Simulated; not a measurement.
# Electronic density of states of glassy 70Al₂O₃-30P₂O₅ (mol %)

Glassy 70Al₂O₃-30P₂O₅ (mol %). The cell has 762 atoms. It was melted and quenched with a classical force field, then relaxed with the functional used here. Calculated with the revPBE functional (a plane-wave cutoff of 420 eV and the Γ point alone). The curves show what each element contributes.

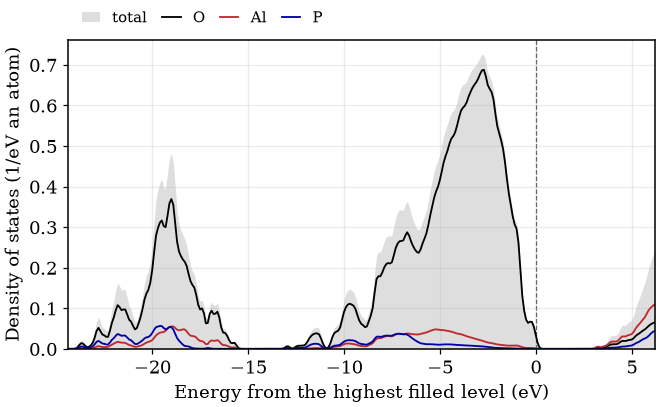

The gap between the highest filled and the lowest empty level is 3.2 eV. Only the Γ point was run; other k-points may narrow this a little. The uppermost 1.5 eV of filled states are almost all O p. revPBE as a rule gives too small a gap. This cell is one sample of the disorder; single levels at the edges of the gap, and with them its width, differ from sample to sample.

The run (SCF and DOS, revPBE, Al95P41O245, 762 atoms, k-mesh 1×1×1, cutoff 420 eV) took 16 s on 1 × NVIDIA GB200 with 32 threads of Arm Neoverse V2, shared host.
